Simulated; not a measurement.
# A free-standing Cr layer: magnetic order against temperature

A single flat layer of Cr atoms on a square lattice, 2.87 Å apart. Classical Heisenberg spins (768 of them), simulated by Monte Carlo with exchange couplings computed with PBE.

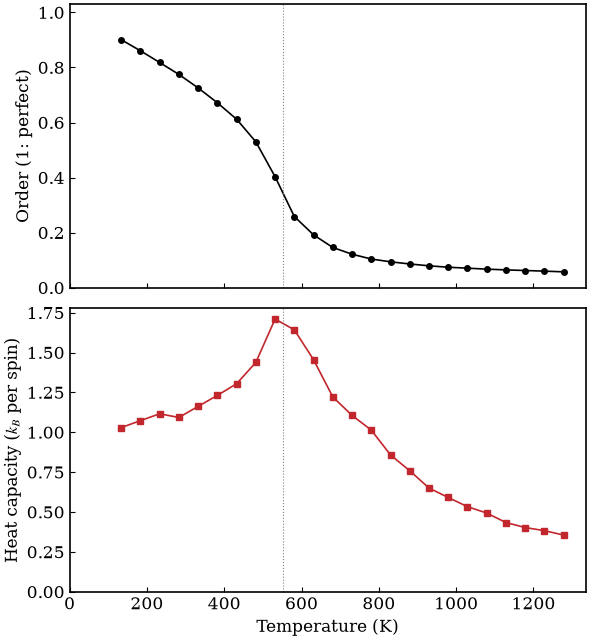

The heat capacity peaks near 553 K, where the antiferromagnetic order breaks down; the grid of temperatures makes this uncertain by some 50 K. Mean-field theory with the same couplings puts the transition at 1172 K, about 110 % higher, because it leaves out the fluctuations of neighbouring spins. Couplings and temperature belong to the order that was computed; the real material may order differently. Above the peak a little order remains because the simulated piece of crystal is finite, and the scatter of the points is statistical. Towards low temperature the heat capacity tends to one k_B per spin, not to zero: the spins are classical vectors. An easy axis is included, which keeps the order of thin layers alive above zero temperature.

This is a model lattice, made to study magnetism, not a known crystal.

The run (SCF, exchange couplings and bands, from a saved state, PBE, spin-polarised, Cr, 2 atoms, k-mesh 6×12×1, cutoff 420 eV) took 47 s on 4 threads of Arm Neoverse V1, shared host. The earlier runs whose files it reads are not counted.
